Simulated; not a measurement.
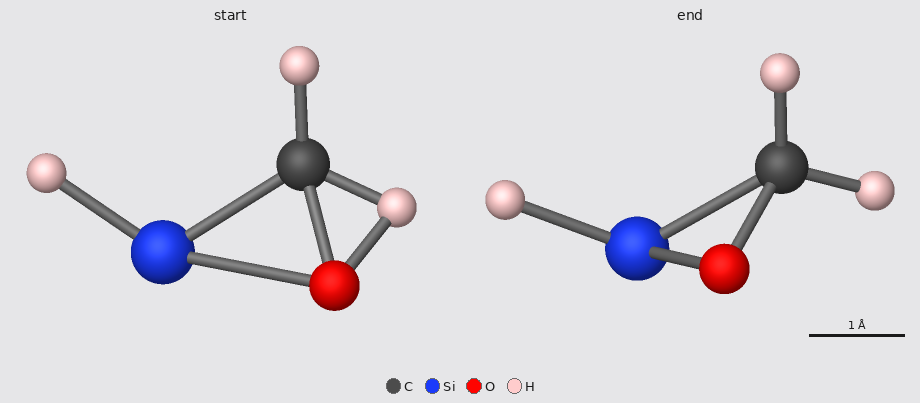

The structure of CH$_{3}$OSi (multiplicity 2) before (left) and after (right) a relaxation, at one scale.

The picture is a ball-and-stick view, seen at a tilt.

Computed with UKS PBE-D4/def2-SVP.

Input
```yaml
crystal:
  periodic: [false, false, false]
  atoms:
    - {symbol: C, position_ang: [-0.489191, 0.398386, -0.709524]}
    - {symbol: Si, position_ang: [0.433887, -0.396233, 0.630377]}
    - {symbol: O, position_ang: [0.008246, -0.733612, -1.387196]}
    - {symbol: H, position_ang: [-1.020578, -0.181878, -1.456756]}
    - {symbol: H, position_ang: [-0.547041, 1.477684, -0.817516]}
    - {symbol: H, position_ang: [1.073569, 0.602834, 1.521791]}
basis:
  gaussian: {orbitals: def2-SVP}
magnetization: {spin_polarized: true, initial_magnetization: 1}
hamiltonian: {xc: pbe, dispersion: d4}
relax: {f_tol: 0.03, max_steps: 250}
```

Command:
```bash
dft run in.yaml --threads 2 --pin off --events-out ev --progress --plain --max-ram 4352MiB
```

**What changed between the two?**

The atom that moves furthest after the best rigid fit is O3 (0.81 Å). By element the largest moves are O 0.81 Å, H 0.50 Å, Si 0.22 Å, C 0.20 Å. Near-neighbour distances that change, for instance: O3–H4 1.169 → 2.173 Å, Si2–O3 2.089 → 1.725 Å, C1–Si2 1.811 → 1.866 Å, C1–O3 1.410 → 1.460 Å. Among the angles between lasting bonds that change: O3–C1–H4 54.0° → 114.9°, O3–Si2–H6 141.0° → 109.3°, O3–C1–H5 140.2° → 114.0°. Over 11 accepted moves (13 points after the start) the energy falls by 470.2 kJ/mol. The largest force component goes from 4.8 to 0.028 eV/Å. The line search rejected the trial steps at points 6, 10 of the run, counted from 0. Cost: 22 s on 2 threads of Arm Neoverse V1, on a shared host.
